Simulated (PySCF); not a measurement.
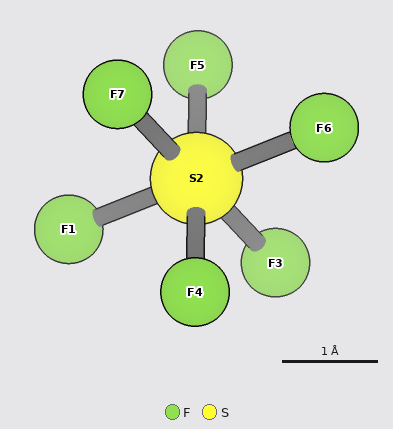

Fig. 1: The structure as given in the input (ball-and-stick view, seen at a tilt; atoms are numbered from 1 in the order of the input). Bond lengths as drawn: F–S 1.58 Å.

# SF6: core-level calculation

SF6, computed with delta-SCF UKS TPSS, pcX-2 on the ionised atom, pcseg-1 elsewhere, spin-free X2C (PySCF 2.14.0).

Figures and captions count atoms from 1; the log counts them from 0 in places.

## Input
```
{"job": {"kind": "xps", "xc": "TPSS"}, "charge": 0, "multiplicity": 1}
F     -0.693527     1.016068    -0.863251
S      0.005009    -0.004136     0.121388
F      1.411165     0.350877    -0.507200
F     -0.180548    -1.157320    -0.943437
F      0.190650     1.149186     1.186112
F      0.703614    -1.024346     1.106030
F     -1.401112    -0.359327     0.750166
```

The first line tells a small driver script what to run in PySCF; the rest is the geometry in Å.

Machine: 1 CPU thread, shared host.

Launch command:
```bash
OMP_NUM_THREADS=1 python <driver script> task.json out
```

## What the program printed
```
ground state, core basis on atom 0 (F), 133 functions
  cycle   1  E = -998.31267923  |g| = 1.27e+00
  cycle   2  E = -997.62709878  |g| = 2.43e+00
  cycle   3  E = -998.58887650  |g| = 5.05e-02
  cycle   4  E = -998.58789394  |g| = 9.61e-02
  cycle   5  E = -998.58929509  |g| = 4.98e-03
  cycle   6  E = -998.58929910  |g| = 3.40e-03
  cycle   7  E = -998.58929542  |g| = 8.47e-04
  cycle   8  E = -998.58929882  |g| = 1.33e-04
  E(ground) = -998.58929900 Eh
hole in F 1s of atom 0
  cycle   1  E = -972.16254293  |g| = 2.61e+00
  cycle   2  E = -971.85431677  |g| = 2.39e+00
[... 92 cycles left out ...]
  cycle   1  E = -972.16121739  |g| = 2.61e+00
  cycle   2  E = -971.85248325  |g| = 2.40e+00
  cycle   3  E = -972.94070853  |g| = 6.18e-01
  cycle   4  E = -972.97901285  |g| = 5.04e-01
  cycle   5  E = -973.06203670  |g| = 3.90e-02
  cycle   6  E = -973.06219342  |g| = 3.19e-02
  cycle   7  E = -973.06251487  |g| = 6.19e-03
  cycle   8  E = -973.06252611  |g| = 8.70e-04
  cycle   9  E = -973.06252792  |g| = 6.60e-04
  cycle  10  E = -973.06252784  |g| = 1.39e-04
  E(ion) = -973.06349457 Eh   <S^2> = 0.7550   hole on atom = 1.000   binding energy = 694.593 eV
```

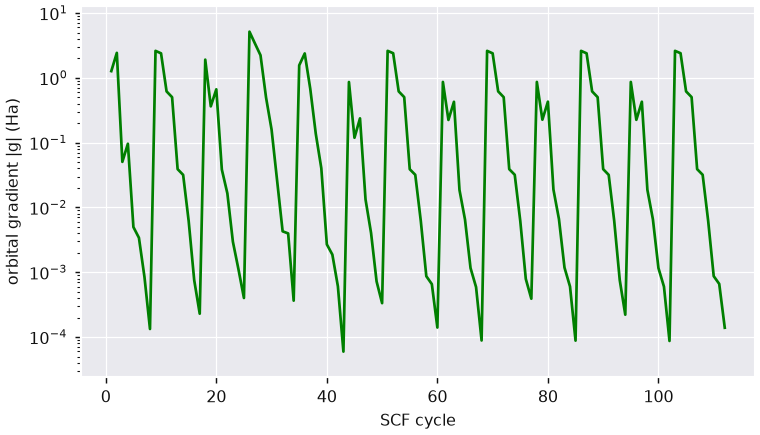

Fig. 2: Convergence of the self-consistent field: orbital gradient |g| against the SCF cycle. All cycles printed in the log are drawn one after another.

## Key numbers

| quantity | value |
| --- | --- |
| outcome | converged |
| wall time | 42 s |
| peak memory | 0.54 GiB |

Hardware used: one thread of Arm Neoverse N1. The machine was shared with other jobs.
